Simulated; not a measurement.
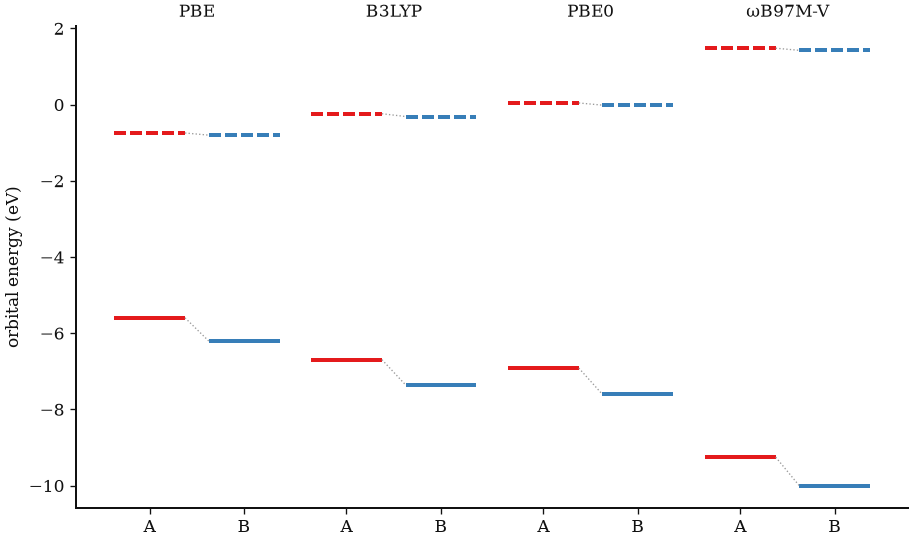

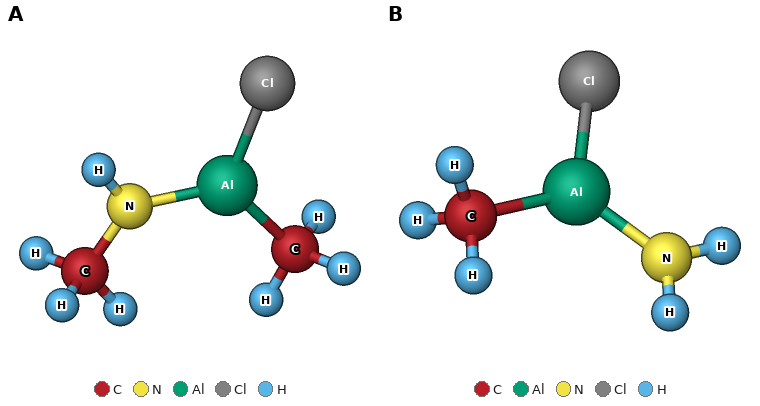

One change: A, C₂H₇AlClN (SMILES C[NH][Al]([CH3])[Cl]), becomes B, CH₅AlClN (SMILES [CH3][Al]([NH2])[Cl]). CH₃ on N is replaced by H. HOMO (solid) and LUMO (dashed) computed in def2-TZVPP at PBE0-D4/def2-TZVP geometries, both minima by their frequencies, gas phase. Empty levels above zero depend strongly on the basis.

What does the change do to HOMO and LUMO?

PBE: the HOMO falls by 0.61 eV, the LUMO falls by 0.06 eV, and the separation goes from 4.85 to 5.40 eV. B3LYP: the HOMO falls by 0.66 eV, the LUMO falls by 0.07 eV, and the separation goes from 6.46 to 7.04 eV. PBE0: the HOMO falls by 0.69 eV, the LUMO falls by 0.06 eV, and the separation goes from 6.96 to 7.59 eV. ωB97M-V: the HOMO falls by 0.75 eV, the LUMO falls by 0.06 eV, and the separation goes from 10.74 to 11.43 eV.

Do the functionals agree on the effect?

They agree on the direction for both levels; the HOMO shift lies between −0.75 and −0.61 eV and the LUMO shift between −0.07 and −0.06 eV, while the separations themselves differ by up to 6.0 eV between functionals.

Known limits of this run: one conformer of each flexible molecule.
